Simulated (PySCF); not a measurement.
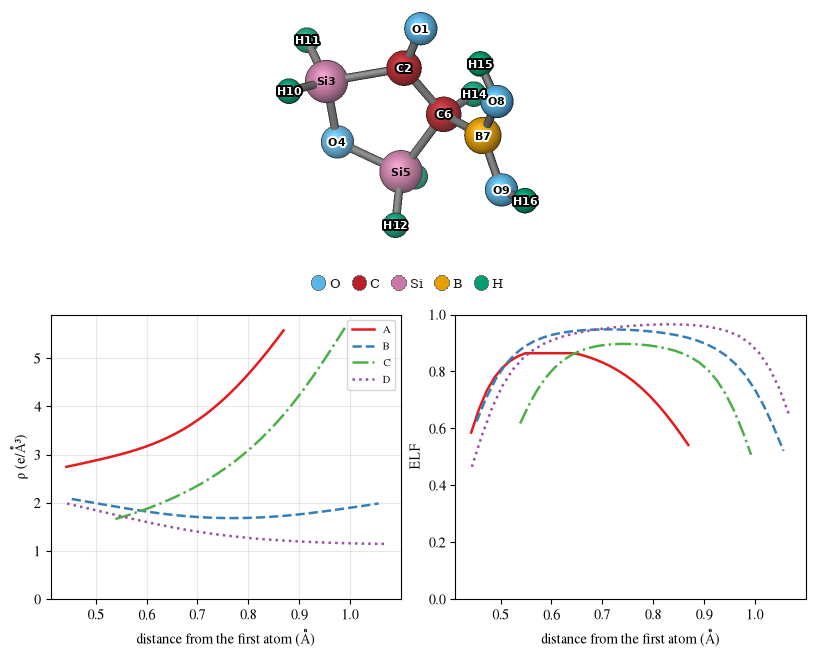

*C₂H₇BO₄Si₂. Total electron density and ELF along straight lines between neighbouring atoms. The curves leave out the atomic cores. The structure is drawn too.*

Geometry: GFN2-xTB.

These are results of PBE0/pcSseg-1, SCF density, gas phase, non-relativistic in PySCF 2.14.0, not measurements.

```xyz
16

O    -0.3711    2.2650   -0.0260
C    -0.6582    1.0794   -0.0111
Si   -2.3412    0.3318    0.5552
O    -1.9247   -1.2378    0.3961
Si   -0.4163   -1.6986   -0.0901
C     0.3392    0.0166   -0.4025
B     1.7517    0.3051    0.3207
O     2.1505    1.5460    0.6573
O     2.5383   -0.7623    0.5799
H    -2.6241    0.5998    1.9582
H    -3.4176    0.6228   -0.3815
H     0.1422   -2.4394    1.0311
H    -0.5972   -2.4689   -1.3182
H     0.5521    0.1642   -1.4658
H     1.4970    2.2303    0.4522
H     3.3718   -0.5450    1.0008
```

Which curve belongs to which contact (B–O, C–B, C–C and C–O)? The first atom named is at distance zero.

Curve A: C–O (1.22 Å): the density is about 3.2 e/Å³ at the midpoint; the ELF peaks at about 0.85 between the atoms: a multiple bond. Curve B: C–C (1.51 Å): ρ at the midpoint is about 1.7 e/Å³; the ELF peaks at about 0.95 between the atoms, as expected for localised, covalent bonding. Curve C: B–O (1.35 Å): ρ at the midpoint is about 2.2 e/Å³; the ELF peaks at about 0.90 between the atoms: a short, strongly polar bond. Curve D: C–B (1.61 Å): ρ is about 1.3 e/Å³ halfway; the ELF peaks at about 0.95 between the atoms, as expected for localised, covalent bonding.

Timing: the PBE0/pcSseg-1 NMR shielding run behind this (16 atoms in its input) took 44 s of wall time on one thread of Arm Neoverse V2, with a peak memory of 0.91 GiB. The host was shared, so the time is rough.
